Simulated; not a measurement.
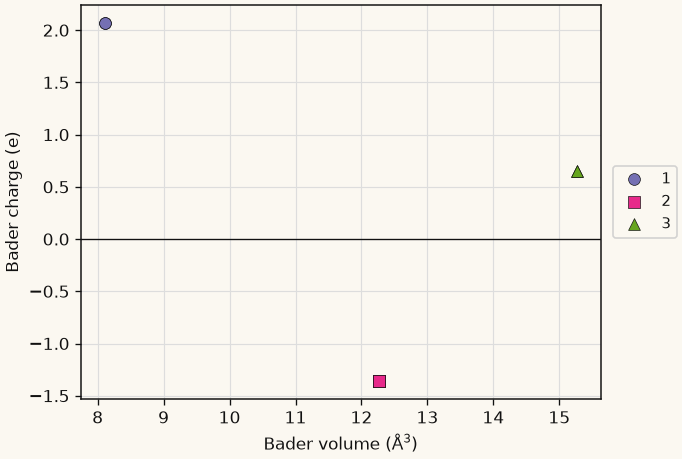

Bader charges of the atoms (positive: electrons lost), against the volumes of their basins.

The material is ScCoO$_{2}$, space group R-3m, 8 atoms in the cell; a = 5.45 Å, b = 3.15 Å, c = 5.87 Å, α = 105.57°, β = 81.09°, γ = 90.00°.

Computed with an electronic-structure code: DFT with r2SCAN, PAW plane waves, Ueff = 5.39 eV on Co d, spin-polarised, 4×6×6 k mesh, Fermi-Dirac smearing of 0.1 eV.

Which number is which element?

1 is Sc; 2 is O; 3 is Co. The Bader charges are Sc +2.07 e, Co +0.65 e and O −1.36 e.

The structure was built from a prototype or by substitution, so it need not be a known phase. The cell is at 16 GPa in this functional.

Run time: the run behind this (8 atoms in its input) took 4.4 min (wall time) on one thread (processor not recorded). The program was a development build.
